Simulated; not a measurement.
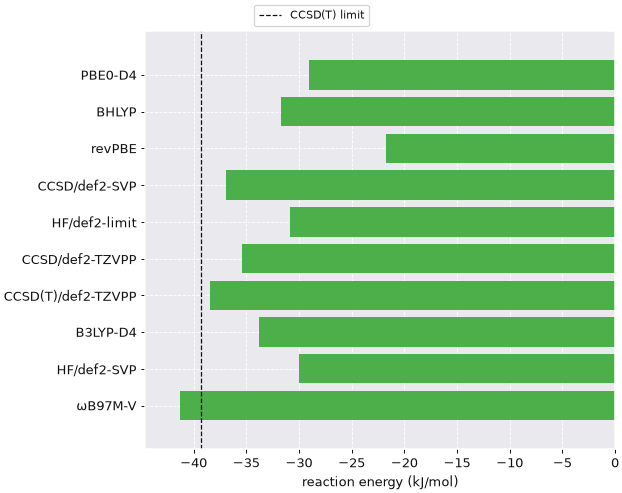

Electronic reaction energy of AlSiH₅O (O[SiH2][AlH2]) + C₂H₆Si (C1C[SiH2]1) → C₂H₇AlSi ([AlH2][CH]1C[SiH2]1) + SiH₄O (O[SiH3]) (SMILES in brackets) at several levels (functionals in def2-TZVPP unless a basis is named), isolated molecules at PBE0-D4 triple-zeta geometries, minima by their frequencies, no zero-point or thermal terms. The line is frozen-core CCSD(T) at the basis limit (MP2 extrapolated from triple and quadruple zeta, plus CCSD(T) less MP2 in a smaller set). No dispersion term is added to BHLYP and revPBE. The distance of CCSD/def2-SVP, CCSD/def2-TZVPP, CCSD(T)/def2-TZVPP and HF/def2-SVP to the limit includes basis error.

Which level comes closest to the line (CCSD(T) limit), and which misses most?

Closest CCSD(T)/def2-TZVPP (−38.5 kJ/mol), against −39.3 kJ/mol; farthest revPBE (−21.8 kJ/mol).

Give the values.

```csv
level,kJ/mol,less CCSD(T) limit
PBE0-D4,−29.0,10.3
BHLYP,−31.7,7.6
revPBE,−21.8,17.5
CCSD/def2-SVP,−36.9,2.4
HF/def2-limit,−30.8,8.5
CCSD/def2-TZVPP,−35.4,3.9
CCSD(T)/def2-TZVPP,−38.5,0.8
B3LYP-D4,−33.8,5.5
HF/def2-SVP,−29.9,9.4
ωB97M-V,−41.3,−2.0
CCSD(T) limit,−39.3,0.0
```
